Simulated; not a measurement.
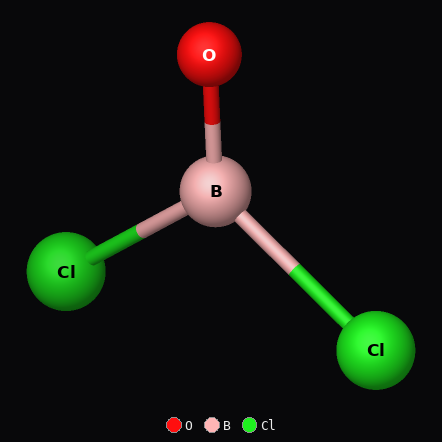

State: charge −1, singlet. Computed geometry: PBE0-D4/def2-TZVPD optimisation. No frequency run is at hand to confirm it as a minimum. Level of theory: RKS PBE0-D4/def2-TZVPPD.

Predict the main results.

The species is BCl₂O⁻.
- HOMO energy (Kohn–Sham orbital): −2.42 eV

The PBE0-D4/def2-TZVPPD run behind this (4 atoms in its input) needed 3.1 s on 2 threads of Arm Neoverse V2. The host was shared, and the program was a development build.
